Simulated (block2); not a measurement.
# CF (SMILES [C]F) at DMRG/STO-3G

Aim: the vertical doublet–quartet gap of CF at DMRG/STO-3G, from 2 runs. 

The calculation is run with block2 0.5.4.

6 further runs of the same task are left out: 1 that didn't finish, 5 set aside as unsound or not needed.

### 1 The molecule

CF has 2 atoms, charge 0, and is taken as a doublet. SMILES: `[C]F`. The coordinates come from a GFN2-xTB relaxation.

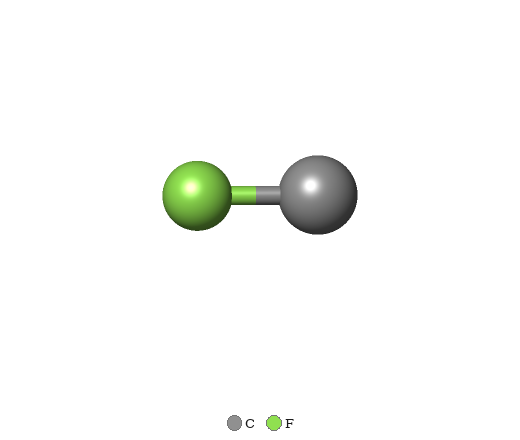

The structure, seen from a chosen angle (carbon grey, fluorine green).

### 2 The energy at DMRG/STO-3G

prepare.py reads:

```python
from pyscf import ao2mo, cc, dft, gto, mcscf, mp, scf
from pyscf.tools import fcidump

geom = """
C      0.000000     0.000000     0.000000
F      0.000000     0.000000     1.274400
"""
mol = gto.M(
    atom=geom,
    basis="sto-3g",
    charge=0,
    spin=1,
    verbose=3,
    max_memory=2000,
)
print("basis functions = %d" % (mol.nao))
mf = scf.ROHF(mol)
mf.conv_tol = 1e-10
mf.max_cycle = 200
mf.kernel()
if not mf.converged:
    mf = mf.newton().run(mf.mo_coeff, mf.mo_occ)
print(f"E(SCF) = {mf.e_tot:.10f}")
# single-reference ladder for comparison
ref = scf.UHF(mol).run(mf.make_rdm1(), conv_tol=1e-10)
pt = mp.MP2(ref, frozen=2).run()
mycc = cc.CCSD(ref, frozen=2)
mycc.max_cycle = 150
mycc.kernel()
print(f"E(MP2) = {pt.e_tot:.10f}")
if mycc.converged:
    print("E(CCSD) = %.10f" % (mycc.e_tot))
    print(f"E(CCSD(T)) = {mycc.e_tot + mycc.ccsd_t():.10f}")
# a few density functionals on the same geometry and basis
ks = dft.UKS(mol, xc="tpss").set(conv_tol=1e-9, verbose=3).run(mf.make_rdm1())
if ks.converged:
    print(f"E(TPSS) = {ks.e_tot:.8f}")
ks = dft.UKS(mol, xc="bhandhlyp").set(conv_tol=1e-9, verbose=3).run(mf.make_rdm1())
if ks.converged:
    print(f"E(BHLYP) = {ks.e_tot:.8f}")
ks = dft.UKS(mol, xc="tpssh").set(conv_tol=1e-9, verbose=3).run(mf.make_rdm1())
if ks.converged:
    print("E(TPSSh) = %.8f" % (ks.e_tot))
ks = dft.UKS(mol, xc="pbe0").set(conv_tol=1e-9, verbose=3).run(mf.make_rdm1())
if ks.converged:
    print(f"E(PBE0) = {ks.e_tot:.8f}")
# CCSD natural orbitals
occ_no, mo = mcscf.addons.make_natural_orbitals(cc.CCSD(mf.to_uhf(), frozen=2).run())
mf.mo_coeff = mo
# write the integrals of the correlated orbitals
cas = mcscf.CASCI(mf, 8, 11)
h1, ecore = cas.get_h1eff()
fcidump.from_integrals("FCIDUMP", h1, cas.get_h2eff(), 8, 11, nuc=ecore, ms=1)
# exact diagonalisation in the same space
ci = mcscf.CASCI(mf, 8, (6, 5))
ci.fix_spin_(ss=0.75)
ci.fcisolver.conv_tol = 1e-10
ci.fcisolver.max_cycle = 200
ci.kernel()
print("exact diagonalisation = %.10f" % (ci.e_tot))
```

dmrg.conf reads:

```
sym c1
orbitals FCIDUMP
nelec 11
spin 1
irrep 1
schedule
0 25 1E-09 1E-04
3 50 1E-09 1E-04
7 100 1E-09 1E-05
9 100 1E-10 0.0
end
maxiter 15
sweep_tol 1E-07
fiedler
mem 2g
num_thrds 1
prefix ./tmp
outputlevel 1
onepdm
```

Started as:

```
$ python prepare.py && block2main dmrg.conf
```

The program printed:

```text
$ python prepare.py
basis functions = 10
converged SCF energy = -135.303357834539
E(SCF) = -135.3033578345
converged SCF energy = -135.304354975722  <S^2> = 0.75331495  2S+1 = 2.0033122
E(UMP2) = -135.360131713899  E_corr = -0.0557767381776471
E(SCS-UMP2) = -135.360583681985  E_corr = -0.0562287062634015
E(UCCSD) = -135.374364738524  E_corr = -0.07000976280240617
E(MP2) = -135.3601317139
E(CCSD) = -135.3743647385
UCCSD(T) correction = -0.00556449622626678
E(CCSD(T)) = -135.3799292348
converged SCF energy = -135.896409166669  <S^2> = 0.7516923  2S+1 = 2.0016916
E(TPSS) = -135.89640917
converged SCF energy = -135.820103282894  <S^2> = 0.75150001  2S+1 = 2.0014995
E(BHLYP) = -135.82010328
converged SCF energy = -135.887146619647  <S^2> = 0.75183104  2S+1 = 2.0018302
E(TPSSh) = -135.88714662
converged SCF energy = -135.737441908739  <S^2> = 0.7515057  2S+1 = 2.0015051
E(PBE0) = -135.73744191
E(UCCSD) = -135.3743426309299  E_corr = -0.07098479639108386
CASCI E = -135.380573194781  E(CI) = -40.3682575996053  S^2 = 0.7500000
exact diagonalisation = -135.3805731948

$ block2main dmrg.conf

********************************** INPUT START **********************************
sym                                                             c1
orbitals                                                   FCIDUMP
nelec                                                           11
spin                                                             1
irrep                                                            1
maxiter                                                         15
sweep_tol                                                    1E-07
fiedler
mem                                                             2g
num_thrds                                                        1
prefix                                                       ./tmp
outputlevel                                                      1
onepdm
schedule                  Sweep   0-   2 : Mmps =    25 Noise =    0.0001 DavTol =     1e-09
                          Sweep   3-   6 : Mmps =    50 Noise =    0.0001 DavTol =     1e-09
                          Sweep   7-   8 : Mmps =   100 Noise =     1e-05 DavTol =     1e-09
                          Sweep   9-  14 : Mmps =   100 Noise =         0 DavTol =     1e-10
********************************** INPUT END   **********************************

SPIN ADAPTED - REAL DOMAIN - DOUBLE PREC
qc mpo type =  QCTypes.Conventional
 UseMainStack = 0 MinDiskUsage = 1 MinMemUsage = 0 IBuf = 0 OBuf = 0
 FPCompression: prec = 1.00e-16 chunk = 1024
 IMain = 0 B / 134 MB DMain = 0 B / 687 MB ISeco = 0 B / 57.2 MB DSeco = 0 B / 1.01 GB
 OpenMP = 1 TBB = 0 BLIS = 0 MKL = GNU 2024.0.2 SeqType = Tasked AlignType = None MKLIntLen = 4
 THREADING = 2 layers : Global | Operator BatchedGEMM
 NUMBER : Global = 1 Operator = 1 Quanta = 0 MKL = 1
 COMPLEX = 1 SINGLE-PREC = 1 KSYMM = 0
using fiedler reorder =  [5 4 7 1 2 0 6 3]
read integral finished 0.011061218000122608
integral sym error =            0
MinMPOMemUsage =  False
MPS =  CCRRRRRR 0 2 < N=11 S=1/2 PG=0 >
GS INIT MPS BOND DIMS =       1     3    10    29    26    27    15     4     1
pre-mpo memory usage =  167 MB
build mpo start ...
build mpo finished ... Tread = 0.000 Twrite = 0.000 T = 0.005
simpl mpo start ...
simpl mpo finished ... Tread = 0.000 Twrite = 0.000 T = 0.012
GS MPO BOND DIMS =      11    19    30    46    31    20    13     1
build 1pdm mpo 0.07986809399994854
build identity mpo 0.08225487899994732
memory usage =  172 MB
para mpo finished 0.08425643999999011
env init finished 0.13257081699998707

Sweep =    0 | Direction =  forward | Bond dimension =   25 | Noise =  1.00e-04 | Dav threshold =  1.00e-09
Time elapsed =      0.281 | E =    -135.3742037904 | DW = 1.03357e-05

Sweep =    1 | Direction = backward | Bond dimension =   25 | Noise =  1.00e-04 | Dav threshold =  1.00e-09
Time elapsed =      0.452 | E =    -135.3805686089 | DE = -6.36e-03 | DW = 2.54113e-05

Sweep =    2 | Direction =  forward | Bond dimension =   25 | Noise =  1.00e-04 | Dav threshold =  1.00e-09
Time elapsed =      0.660 | E =    -135.3805711767 | DE = -2.57e-06 | DW = 3.07381e-06

Sweep =    3 | Direction = backward | Bond dimension =   50 | Noise =  1.00e-04 | Dav threshold =  1.00e-09
Time elapsed =      0.839 | E =    -135.3805731373 | DE = -1.96e-06 | DW = 1.67576e-07

Sweep =    4 | Direction =  forward | Bond dimension =   50 | Noise =  1.00e-04 | Dav threshold =  1.00e-09
Time elapsed =      1.030 | E =    -135.3805731771 | DE = -3.99e-08 | DW = 4.14778e-08

Sweep =    5 | Direction = backward | Bond dimension =   50 | Noise =  1.00e-04 | Dav threshold =  1.00e-09
Time elapsed =      1.232 | E =    -135.3805731947 | DE = -1.76e-08 | DW = 1.67970e-07

Sweep =    6 | Direction =  forward | Bond dimension =   50 | Noise =  1.00e-04 | Dav threshold =  1.00e-09
Time elapsed =      1.408 | E =    -135.3805731945 | DE = 2.47e-10 | DW = 4.15162e-08

Sweep =    7 | Direction = backward | Bond dimension =  100 | Noise =  1.00e-05 | Dav threshold =  1.00e-09
Time elapsed =      1.624 | E =    -135.3805731948 | DE = -2.98e-10 | DW = 1.43728e-11

Sweep =    8 | Direction =  forward | Bond dimension =  100 | Noise =  1.00e-05 | Dav threshold =  1.00e-09
Time elapsed =      1.824 | E =    -135.3805731948 | DE = -1.21e-13 | DW = 3.23740e-14

Sweep =    9 | Direction = backward | Bond dimension =  100 | Noise =  0.00e+00 | Dav threshold =  1.00e-10
Time elapsed =      1.976 | E =    -135.3805731948 | DE = -2.82e-11 | DW = 1.22868e-14

Final canonical form =  CRRRRRRR 0
DMRG Energy = -135.380573194787104
npdm string = ['(C+D)0']

Build NPDM MPO | Nsites =     8 | Nmaxops =  2 | SymbolFree = T | Cutoff = 0.00e+00
 Site =     0 /     8 .. L =        4 R =        1 M =            0 Tmid = 0.000 T = 0.000
 Site =     1 /     8 .. L =        4 R =       15 M =           15 Tmid = 0.000 T = 0.000
 Site =     2 /     8 .. L =        4 R =       13 M =           13 Tmid = 0.000 T = 0.000
 Site =     3 /     8 .. L =        4 R =       11 M =           11 Tmid = 0.000 T = 0.000
 Site =     4 /     8 .. L =        4 R =        9 M =            9 Tmid = 0.000 T = 0.000
 Site =     5 /     8 .. L =        4 R =        7 M =            7 Tmid = 0.000 T = 0.000
 Site =     6 /     8 .. L =        4 R =        5 M =            5 Tmid = 0.000 T = 0.000
 Site =     7 /     8 .. L =        1 R =        4 M =            4 Tmid = 0.000 T = 0.000
Ttotal =      0.000

Expectation | Direction =  forward | BRA bond dimension =  100 | KET bond dimension =  100
Time elapsed =      0.122
NPDM Sorting | Nsites =     8 | Nmaxops =  2 | DotSite = 2 | SymbolFree = T | Compressed = T | LowMem = F | Mem = 512 B
Ttotal =      0.000

DMRG OCC =   1.999 1.962 1.978 1.986 1.954 0.072 1.014 0.034
```

Run time: 14 s. Hardware: 1 thread of Intel Xeon at 2.50GHz (Skylake/Cascade Lake), shared host; peak memory 0.18 GiB.

### 3 The quartet: a single-point energy at DMRG/STO-3G

prepare.py reads:

```python
from pyscf import ao2mo, cc, dft, gto, mcscf, mp, scf
from pyscf.tools import fcidump

mol = gto.M(atom="mol.xyz", basis="sto-3g", charge=0, spin=3, verbose=4)
print("basis functions         : %d" % (mol.nao))
mf = scf.ROHF(mol)
mf.conv_tol = 1e-10
mf.max_cycle = 200
mf.kernel()
if not mf.converged:
    mf = mf.newton().run(mf.mo_coeff, mf.mo_occ)
print(f"SCF energy              : {mf.e_tot:.10f}")
ref = scf.UHF(mol).run(mf.make_rdm1(), conv_tol=1e-10)
pt = mp.MP2(ref, frozen=2).run()
mycc = cc.CCSD(ref, frozen=2)
mycc.max_cycle = 150
mycc.kernel()
print(f"E(MP2)                  : {pt.e_tot:.10f}")
if mycc.converged:
    print("CCSD total energy       : %.10f" % (mycc.e_tot))
    print("E(CCSD(T))              : %.10f" % (mycc.e_tot + mycc.ccsd_t()))
ks = dft.UKS(mol, xc="tpss").set(conv_tol=1e-9, verbose=3).run(mf.make_rdm1())
if ks.converged:
    print(f"E(TPSS)                 : {ks.e_tot:.8f}")
ks = dft.UKS(mol, xc="bhandhlyp").set(conv_tol=1e-9, verbose=3).run(mf.make_rdm1())
if ks.converged:
    print(f"E(BHLYP)                : {ks.e_tot:.8f}")
ks = dft.UKS(mol, xc="tpssh").set(conv_tol=1e-9, verbose=3).run(mf.make_rdm1())
if ks.converged:
    print(f"E(TPSSh)                : {ks.e_tot:.8f}")
ks = dft.UKS(mol, xc="pbe0").set(conv_tol=1e-9, verbose=3).run(mf.make_rdm1())
if ks.converged:
    print("E(PBE0)                 : %.8f" % (ks.e_tot))
occ_no, mo = mcscf.addons.make_natural_orbitals(mp.MP2(mf.to_uhf(), frozen=2).run())
mf.mo_coeff = mo
cas = mcscf.CASCI(mf, 8, 11)
h1, ecore = cas.get_h1eff()
fcidump.from_integrals("FCIDUMP", h1, cas.get_h2eff(), 8, 11, nuc=ecore, ms=3)
ci = mcscf.CASCI(mf, 8, (7, 4))
ci.fix_spin_(ss=3.75)
ci.fcisolver.conv_tol = 1e-10
ci.fcisolver.max_cycle = 200
ci.kernel()
print("exact diagonalisation   : %.10f" % (ci.e_tot))
```

dmrg.conf reads:

```
sym c1
orbitals FCIDUMP
nelec 11
spin 3
irrep 1
occ 2 2 2 2 1 1 1 0
cbias 0.2
schedule
0 12 1E-09 1E-03
2 25 1E-09 1E-04
6 50 1E-09 1E-04
10 100 1E-09 1E-05
14 100 1E-10 0.0
end
maxiter 20
sweep_tol 1E-06
fiedler
mem 1g
num_thrds 1
prefix ./tmp
outputlevel 1
onepdm
```

Started as:

```
$ python prepare.py && block2main dmrg.conf
```

The program printed:

```text
$ python prepare.py

[INPUT] verbose = 4
[INPUT] num. atoms = 2
[INPUT] num. electrons = 15
[INPUT] charge = 0
[INPUT] spin (= nelec alpha-beta = 2S) = 3
[INPUT] symmetry False subgroup None
[INPUT] Mole.unit = angstrom
[INPUT] Symbol           X                Y                Z      unit          X                Y                Z       unit  Magmom
[INPUT]  1 C      0.000000000000   0.000000000000   0.000000000000 AA    0.000000000000   0.000000000000   0.000000000000 Bohr   0.0
[INPUT]  2 F      0.000000000000   0.000000000000   1.274400000000 AA    0.000000000000   0.000000000000   2.408266973146 Bohr   0.0

nuclear repulsion = 22.4227631745763
number of shells = 6
number of NR pGTOs = 30
number of NR cGTOs = 10
basis = sto-3g
ecp = {}
CPU time:         1.20
basis functions         : 10

******** <class 'pyscf.scf.rohf.ROHF'> ********
method = ROHF
initial guess = minao
damping factor = 0
level_shift factor = 0
DIIS = <class 'pyscf.scf.diis.CDIIS'>
diis_start_cycle = 1
diis_space = 8
diis_damp = 0
SCF conv_tol = 1e-10
SCF conv_tol_grad = None
SCF max_cycles = 200
direct_scf = True
direct_scf_tol = 1e-13
chkfile to save SCF result = tmp6l47h_sc
max_memory 1800 MB (current use 107 MB)
num. doubly occ = 6  num. singly occ = 3
Set gradient conv threshold to 1e-05
[... 21 lines left out ...]
converged SCF energy = -135.227771334889
[... 57 lines left out ...]
converged SCF energy = -135.228219490825  <S^2> = 3.7514793  2S+1 = 4.0007396
[... 35 lines left out ...]
UCCSD converged
[... 15 lines left out ...]
WARN: HOMO -0.018136565955827 >= LUMO -0.125935591859939
[... 3 lines left out ...]
WARN: HOMO -0.0254093461456956 >= LUMO -0.111950788368141
[... 3 lines left out ...]
WARN: HOMO -0.0262179915237527 >= LUMO -0.109548230074686
[... 3 lines left out ...]
WARN: HOMO -0.0262212100582732 >= LUMO -0.109580109268221
[... 3 lines left out ...]
converged SCF energy = -135.756760506454  <S^2> = 3.7503337  2S+1 = 4.0001669
[... 22 lines left out ...]
WARN: HOMO -0.0511122371141835 >= LUMO -0.108545410849516
[... 3 lines left out ...]
WARN: HOMO -0.0567303297500583 >= LUMO -0.0934536787040471
[... 3 lines left out ...]
WARN: HOMO -0.0571077313793088 >= LUMO -0.0922066826871746
[... 3 lines left out ...]
WARN: HOMO -0.0571078062972657 >= LUMO -0.0922160908314099
[... 3 lines left out ...]
converged SCF energy = -135.751628680009  <S^2> = 3.7503011  2S+1 = 4.0001505
[... 26 lines left out ...]
sorting_mo_energy = False
[... 54 lines left out ...]
integral sym error =            0
[... 39 lines left out ...]
Sweep =    8 | Direction =  forward | Bond dimension =   50 | Noise =  1.00e-04 | Dav threshold =  1.00e-09
Time elapsed =      1.590 | E =    -135.2684600105 | DE = 1.68e-10 | DW = 3.08026e-07

Sweep =    9 | Direction = backward | Bond dimension =   50 | Noise =  1.00e-04 | Dav threshold =  1.00e-09
Time elapsed =      1.773 | E =    -135.2684600107 | DE = -1.66e-10 | DW = 7.60329e-08

Sweep =   10 | Direction =  forward | Bond dimension =  100 | Noise =  1.00e-05 | Dav threshold =  1.00e-09
Time elapsed =      1.955 | E =    -135.2684600105 | DE = 1.70e-10 | DW = 3.13796e-11

Sweep =   11 | Direction = backward | Bond dimension =  100 | Noise =  1.00e-05 | Dav threshold =  1.00e-09
Time elapsed =      2.113 | E =    -135.2684600105 | DE = 1.95e-12 | DW = 1.09205e-12

Sweep =   12 | Direction =  forward | Bond dimension =  100 | Noise =  1.00e-05 | Dav threshold =  1.00e-09
Time elapsed =      2.311 | E =    -135.2684600105 | DE = 2.13e-14 | DW = 3.13099e-11

Sweep =   13 | Direction = backward | Bond dimension =  100 | Noise =  1.00e-05 | Dav threshold =  1.00e-09
Time elapsed =      2.499 | E =    -135.2684600105 | DE = 2.48e-12 | DW = 1.09204e-12

Sweep =   14 | Direction =  forward | Bond dimension =  100 | Noise =  0.00e+00 | Dav threshold =  1.00e-10
Time elapsed =      2.637 | E =    -135.2684600107 | DE = -1.94e-10 | DW = 1.10208e-14

Final canonical form =  LLLLLLLC 6
DMRG Energy = -135.268460010706264
npdm string = ['(C+D)0']

Build NPDM MPO | Nsites =     8 | Nmaxops =  2 | SymbolFree = T | Cutoff = 0.00e+00
 Site =     0 /     8 .. L =        4 R =        1 M =            0 Tmid = 0.000 T = 0.000
 Site =     1 /     8 .. L =        4 R =       15 M =           15 Tmid = 0.000 T = 0.000
 Site =     2 /     8 .. L =        4 R =       13 M =           13 Tmid = 0.000 T = 0.000
 Site =     3 /     8 .. L =        4 R =       11 M =           11 Tmid = 0.000 T = 0.000
 Site =     4 /     8 .. L =        4 R =        9 M =            9 Tmid = 0.000 T = 0.000
 Site =     5 /     8 .. L =        4 R =        7 M =            7 Tmid = 0.000 T = 0.000
 Site =     6 /     8 .. L =        4 R =        5 M =            5 Tmid = 0.000 T = 0.000
 Site =     7 /     8 .. L =        1 R =        4 M =            4 Tmid = 0.000 T = 0.000
Ttotal =      0.000

Expectation | Direction = backward | BRA bond dimension =  100 | KET bond dimension =  100
Time elapsed =      0.077
NPDM Sorting | Nsites =     8 | Nmaxops =  2 | DotSite = 2 | SymbolFree = T | Compressed = T | LowMem = F | Mem = 512 B
Ttotal =      0.000

DMRG OCC =   1.999 1.991 1.991 1.972 1.008 1.008 1.002 0.028
```

Wall time 12 s (1 thread of Intel Xeon at 2.50GHz (Skylake/Cascade Lake), shared host); peak memory 0.18 GiB.

### 4 Outcome

At DMRG/STO-3G, 2 core orbitals frozen:

| quantity | value |
| --- | --- |
| run 1, DMRG/STO-3G: total energy | -135.38057 Eh |
| quartet: total energy | -135.26846 Eh |
| vertical energy of the quartet above the doublet | 3.051 eV |

**Reading.** At this shape the quartet lies 3.05 eV (294 kJ/mol) above the doublet. In a minimal basis such a difference can be off by several eV, whatever the method.
